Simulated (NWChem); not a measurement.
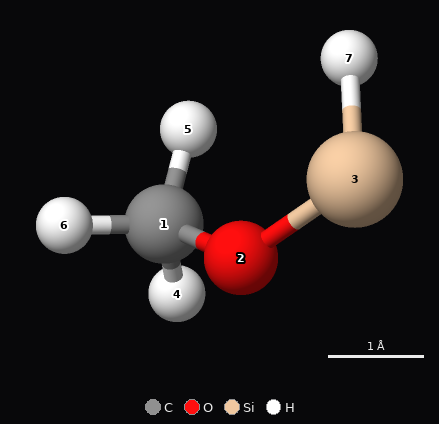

Fig. 1: The input geometry (ball-and-stick view, seen at a tilt; atoms are numbered from 1 in the order of the input). Bond lengths as drawn: C–H 1.09 to 1.10 Å, C–O 1.41 Å, H–Si 1.55 Å and O–Si 1.64 Å.

# Single-point calculation, with input and output: CH4OSi (charge −1) (part 1 of 4)

System: CH4OSi, charge −1, multiplicity 2.
Method: HF/aug-cc-pVDZ, UHF (NWChem 7.3.0).

The geometry is that of the parent species in another charge or spin state. The geometry comes from this level: PBE0-D4/def2-TZVP.

**The input**
```
start run
title "CH4OSi energy"
memory stack 880 mb heap 220 mb global 1100 mb
charge -1
geometry noautosym nocenter noautoz
  C       -0.512400       0.485500      -0.338500
  O       -0.443200      -0.446500       0.717600
  Si       0.796900      -1.387300       1.229900
  H       -1.296400       0.180800      -1.035500
  H        0.443800       0.547500      -0.868700
  H       -0.769300       1.467500       0.065400
  H        1.841700      -0.915600       0.184100
end
basis spherical bse
  C library aug-cc-pVDZ
  O library aug-cc-pVDZ
  Si library aug-cc-pVDZ
  H library aug-cc-pVDZ
end
scf
  doublet
  uhf
  thresh 1e-08
  maxiter 80
end
task scf energy
```

Launched with:
```bash
nwchem run.nw > run.out
```

**Log**
```
Northwest Computational Chemistry Package (NWChem) 7.3.0
             --------------------------------------------------------

           Job information
           ---------------

    nwchem branch   = 7.3.0
    use scalapack   = T
    input           = run.nw
    prefix          = run.
    data base       = ./run.db
    status          = startup
    nproc           =        1

           Memory information
           ------------------

    heap     =     28835834 doubles =      220.0 Mbytes
    stack    =    115343359 doubles =      880.0 Mbytes
    global   =    144179200 doubles =     1100.0 Mbytes (distinct from heap & stack)
    total    =    288358393 doubles =     2200.0 Mbytes
    verify   = yes
    hardfail = no

           Directory information
           ---------------------

  0 permanent = .
  0 scratch   = .

                                NWChem Input Module
                                -------------------

                                   CH4OSi energy
                                   -------------

 Scaling coordinates for geometry "geometry" by  1.889725989
 (inverse scale =  0.529177249)

                             Geometry "geometry" -> ""
                             -------------------------

 Output coordinates in angstroms (scale by  1.889725989 to convert to a.u.)

  No.       Tag          Charge          X              Y              Z
 ---- ---------------- ---------- -------------- -------------- --------------
    1 C                    6.0000    -0.51240000     0.48550000    -0.33850000
    2 O                    8.0000    -0.44320000    -0.44650000     0.71760000
    3 Si                  14.0000     0.79690000    -1.38730000     1.22990000
    4 H                    1.0000    -1.29640000     0.18080000    -1.03550000
    5 H                    1.0000     0.44380000     0.54750000    -0.86870000
    6 H                    1.0000    -0.76930000     1.46750000     0.06540000
    7 H                    1.0000     1.84170000    -0.91560000     0.18410000

      Atomic Mass
      -----------

      C                 12.000000
      O                 15.994910
      Si                27.976930
      H                  1.007825

 Effective nuclear repulsion energy (a.u.)     101.0699117992

            Nuclear Dipole moment (a.u.)
            ----------------------------
        X                 Y               Z
 ---------------- ---------------- ----------------
     8.9882926921   -35.5287383113    36.4220117861

            XYZ format geometry
            -------------------
     7
 geometry
 C                    -0.51240000     0.48550000    -0.33850000
 O                    -0.44320000    -0.44650000     0.71760000
 Si                    0.79690000    -1.38730000     1.22990000
 H                    -1.29640000     0.18080000    -1.03550000
 H                     0.44380000     0.54750000    -0.86870000
 H                    -0.76930000     1.46750000     0.06540000
 H                     1.84170000    -0.91560000     0.18410000

 ==============================================================================
                                internuclear distances
 ------------------------------------------------------------------------------
       center one      |      center two      | atomic units |  angstroms
 ------------------------------------------------------------------------------
    2 O                |   1 C                |     2.66496  |     1.41023
    3 Si               |   2 O                |     3.09673  |     1.63872
    4 H                |   1 C                |     2.06431  |     1.09239
    5 H                |   1 C                |     2.06947  |     1.09511
    6 H                |   1 C                |     2.06444  |     1.09245
    7 H                |   3 Si               |     2.93231  |     1.55171
 ------------------------------------------------------------------------------
                         number of included internuclear distances:          6
 ==============================================================================

 ==============================================================================
                                 internuclear angles
 ------------------------------------------------------------------------------
        center 1       |       center 2       |       center 3       |  degrees
 ------------------------------------------------------------------------------
    2 O                |   1 C                |   4 H                |   109.19
    2 O                |   1 C                |   5 H                |   110.92
    2 O                |   1 C                |   6 H                |   109.19
    4 H                |   1 C                |   5 H                |   109.48
    4 H                |   1 C                |   6 H                |   108.53
    5 H                |   1 C                |   6 H                |   109.48
    1 C                |   2 O                |   3 Si               |   130.59
    2 O                |   3 Si               |   7 H                |    97.14
 ------------------------------------------------------------------------------
                            number of included internuclear angles:          8
 ==============================================================================

                      Basis "ao basis" -> "" (spherical)
                      -----
  [basis functions not shown]

 Summary of "ao basis" -> "" (spherical)
 ------------------------------------------------------------------------------
       Tag                 Description            Shells   Functions and Types
 ---------------- ------------------------------  ------  ---------------------
 C                        aug-cc-pVDZ                9       23   4s3p2d
 O                        aug-cc-pVDZ                9       23   4s3p2d
 Si                       aug-cc-pVDZ               11       27   5s4p2d
 H                        aug-cc-pVDZ                5        9   3s2p

                                 NWChem SCF Module
                                 -----------------

                                   CH4OSi energy

  ao basis        = "ao basis"
  functions       =   109
  atoms           =     7
  alpha electrons =    17
  beta  electrons =    16
  charge          =  -1.00
  wavefunction    = UHF
  input vectors   = atomic
  output vectors  = ./run.movecs
  use symmetry    = F
  symmetry adapt  = F

 Summary of "ao basis" -> "ao basis" (spherical)
 ------------------------------------------------------------------------------
       Tag                 Description            Shells   Functions and Types
 ---------------- ------------------------------  ------  ---------------------
 C                        aug-cc-pVDZ                9       23   4s3p2d
 O                        aug-cc-pVDZ                9       23   4s3p2d
 Si                       aug-cc-pVDZ               11       27   5s4p2d
 H                        aug-cc-pVDZ                5        9   3s2p

 Forming initial guess at       0.1s

      Superposition of Atomic Density Guess
      -------------------------------------

 Sum of atomic energies:        -403.26717706

 Renormalizing density from      32.00 to     33

      Non-variational initial energy
      ------------------------------

 Total energy =    -412.065419
 1-e energy   =    -780.004444
 2-e energy   =     266.869113
 HOMO         =       0.149249
 LUMO         =       0.157874

 Starting SCF solution at       1.4s

 ----------------------------------------------
         Quadratically convergent UHF

 Convergence threshold     :          1.000E-08
 Maximum no. of iterations :           80
 Integral*density screening:          1.000E-10
 ----------------------------------------------

              iter       energy          gnorm     gmax       time
             ----- ------------------- --------- --------- --------
                 1     -403.7505754010  1.09D+00  1.33D-01      4.5
  Setting level-shift to   2.01 to force positive preconditioner
                 2     -403.9117307070  3.90D-01  5.86D-02     10.5
                 3     -403.9418764126  3.08D-02  8.07D-03     19.1
                 4     -403.9432396035  5.76D-03  1.56D-03     36.3
  ga_iter_lsolve: convergence stagnant ... aborting solve
                 5     -403.9432857315  2.28D-04  1.23D-04     59.5
  ga_iter_lsolve: convergence stagnant ... aborting solve

 Disabled NR: increased maxiter to  90

                 6     -403.9432881859  3.47D-03  6.12D-04     77.5
                 7     -403.9487382770  9.48D-02  1.60D-02    110.4
                 8     -403.9487386566  9.53D-02  1.61D-02    163.9
                 9     -403.9582113523  8.84D-02  2.20D-02    169.8
                10     -403.9641093462  8.31D-02  1.31D-02    175.8
                11     -403.9670202727  6.60D-02  1.41D-02    181.7
                12     -403.9685769553  3.07D-02  9.10D-03    187.7
                13     -403.9690815430  2.35D-02  3.41D-03    193.6
                14     -403.9692627719  1.49D-02  1.99D-03    199.6
                15     -403.9693329338  8.12D-03  9.54D-04    205.5
                16     -403.9693493832  3.43D-03  4.73D-04    211.5
                17     -403.9693530442  1.98D-03  2.56D-04    217.4
                18     -403.9693542011  1.18D-03  2.40D-04    223.4
                19     -403.9693547291  7.37D-04  1.43D-04    229.3
                20     -403.9693548654  3.57D-04  6.14D-05    235.3
                21     -403.9693548963  1.37D-04  2.56D-05    238.2
                22     -403.9693549061  1.19D-04  1.47D-05    244.2
                23     -403.9693549083  5.02D-05  6.11D-06    247.2
                24     -403.9693549089  2.95D-05  4.24D-06    253.1
                25     -403.9693549092  1.30D-05  1.66D-06    259.1
                26     -403.9693549092  7.34D-06  8.47D-07    265.0
                27     -403.9693549092  2.87D-06  3.80D-07    268.0
                28     -403.9693549092  1.43D-06  1.69D-07    273.9
                29     -403.9693549092  8.71D-07  1.25D-07    279.8
                30     -403.9693549092  4.94D-07  8.85D-08    285.8
                31     -403.9693549092  3.15D-07  3.86D-08    291.7
                32     -403.9693549092  1.62D-07  1.93D-08    297.6
                33     -403.9693549092  7.22D-08  9.99D-09    300.6
                34     -403.9693549092  4.35D-08  5.43D-09    306.5
                35     -403.9693549092  2.42D-08  2.74D-09    309.5
                36     -403.9693549092  1.33D-08  1.52D-09    315.4
                37     -403.9693549092  8.55D-09  1.16D-09    321.4

       Final UHF  results
       ------------------

         Total SCF energy =   -403.969354909218
      One electron energy =   -765.061455022773
      Two electron energy =    260.022188314403
 Nuclear repulsion energy =    101.069911799152

                       Sz =      0.5000
                 Sz(Sz+1) =      0.7500
                      S^2 =      0.7736

        Time for solution =    320.0s

          Final alpha eigenvalues
          -----------------------

              1
    1  -68.5763
    2  -20.3731
    3  -11.1334
    4   -5.9179
    5   -4.0261
    6   -4.0219
    7   -4.0188
    8   -1.1771
    9   -0.7756
   10   -0.5305
   11   -0.4725
   12   -0.4595
   13   -0.3642
   14   -0.3048
   15   -0.2862
   16   -0.1236
   17   -0.0132
   18    0.1323
   19    0.1536
   20    0.1616
   21    0.1722
   22    0.1889
   23    0.2100
   24    0.2251
   25    0.2424
   26    0.2528
   27    0.2770

          Final beta eigenvalues
          ----------------------

              1
    1  -68.5740
    2  -20.3693
    3  -11.1336
    4   -5.9150
    5   -4.0208
    6   -4.0185
    7   -4.0125
    8   -1.1683
    9   -0.7745
   10   -0.5206
   11   -0.4644
   12   -0.4580
   13   -0.3480
   14   -0.2820
   15   -0.2773
   16   -0.1057
   17    0.1335
   18    0.1518
   19    0.1621
   20    0.1741
   21    0.1911
   22    0.2003
   23    0.2139
   24    0.2458
   25    0.2566
   26    0.2742
   27    0.2840

                    UHF Final Alpha Molecular Orbital Analysis
                    ------------------------------------------

 Vector    7  Occ=1.000000D+00  E=-4.018792D+00
              MO Center=  8.0D-01, -1.4D+00,  1.2D+00, r^2= 1.0D-01
   Bfn.  Coefficient  Atom+Function         Bfn.  Coefficient  Atom+Function
  ----- ------------  ---------------      ----- ------------  ---------------
    54      0.783507  3 Si pz                53     -0.567172  3 Si py
    52     -0.255038  3 Si px

 Vector    8  Occ=1.000000D+00  E=-1.177101D+00
              MO Center= -3.8D-01, -3.5D-01,  5.7D-01, r^2= 6.2D-01
   Bfn.  Coefficient  Atom+Function         Bfn.  Coefficient  Atom+Function
  ----- ------------  ---------------      ----- ------------  ---------------
    26      0.521111  2 O  s                 25      0.411563  2 O  s

 Vector    9  Occ=1.000000D+00  E=-7.755538D-01
              MO Center= -4.9D-01,  3.6D-01, -2.0D-01, r^2= 1.5D+00
   Bfn.  Coefficient  Atom+Function         Bfn.  Coefficient  Atom+Function
  ----- ------------  ---------------      ----- ------------  ---------------
     2      0.353799  1 C  s                 74      0.195055  4 H  s
    92      0.195007  6 H  s                 83      0.181193  5 H  s
    26     -0.174357  2 O  s

 Vector   10  Occ=1.000000D+00  E=-5.305428D-01
              MO Center=  5.3D-03, -2.6D-01,  2.9D-01, r^2= 2.0D+00
   Bfn.  Coefficient  Atom+Function         Bfn.  Coefficient  Atom+Function
  ----- ------------  ---------------      ----- ------------  ---------------
    28      0.290830  2 O  px                49      0.245209  3 Si s
    29     -0.216156  2 O  py                83      0.215312  5 H  s
    31      0.213229  2 O  px                 7     -0.203323  1 C  pz
    84      0.161971  5 H  s                  5      0.155996  1 C  px
    32     -0.151088  2 O  py

 Vector   11  Occ=1.000000D+00  E=-4.725495D-01
              MO Center= -6.3D-01,  2.8D-01, -3.8D-02, r^2= 1.6D+00
   Bfn.  Coefficient  Atom+Function         Bfn.  Coefficient  Atom+Function
  ----- ------------  ---------------      ----- ------------  ---------------
     6      0.267276  1 C  py                74     -0.251546  4 H  s
    92      0.252274  6 H  s                 29      0.236964  2 O  py
     7      0.228895  1 C  pz                75     -0.215143  4 H  s
    93      0.215642  6 H  s                 30      0.202647  2 O  pz
    32      0.178465  2 O  py                33      0.152622  2 O  pz

 Vector   12  Occ=1.000000D+00  E=-4.594739D-01
              MO Center= -5.3D-01,  1.4D-01,  7.8D-02, r^2= 1.7D+00
   Bfn.  Coefficient  Atom+Function         Bfn.  Coefficient  Atom+Function
  ----- ------------  ---------------      ----- ------------  ---------------
     5      0.289754  1 C  px                30     -0.282180  2 O  pz
     6     -0.212563  1 C  py                33     -0.200629  2 O  pz
    74     -0.190600  4 H  s                 92     -0.189514  6 H  s
    29      0.186598  2 O  py                84      0.184999  5 H  s
    75     -0.175520  4 H  s                 93     -0.174208  6 H  s
```

Cost: the NWChem run behind this (7 atoms in its input) took 5.4 min of wall time on one thread of AMD EPYC 7R32 (Zen 2). The host was shared with other jobs.
